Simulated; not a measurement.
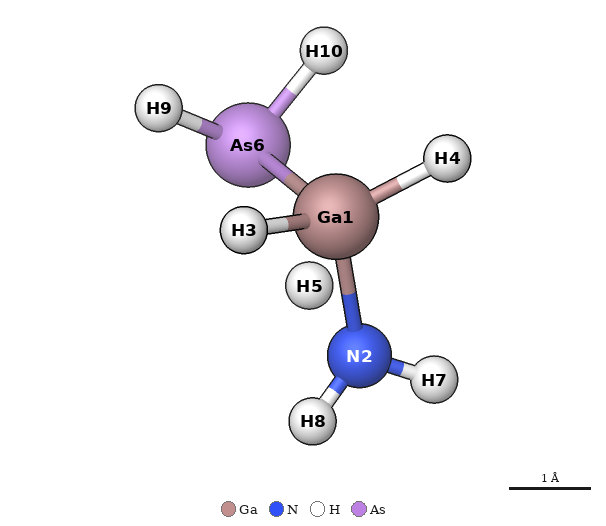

Simulated data, not a measurement (program: the program).

Geometry: start.

Estimate the angles N2–Ga1–H3, N2–Ga1–As6, H3–Ga1–As6, Ga1–N2–H7, Ga1–As6–H9.

| angle | degrees |
| --- | --- |
| N2–Ga1–H3 | 109.4 |
| N2–Ga1–As6 | 87.2 |
| H3–Ga1–As6 | 108.5 |
| Ga1–N2–H7 | 121.9 |
| Ga1–As6–H9 | 82.8 |

Time and hardware: the PBE0-D4/def2-SVP run behind this (10 atoms in its input) took 40 s of wall time on 8 threads of Arm Neoverse V2. The host was shared, and the program was a development build.
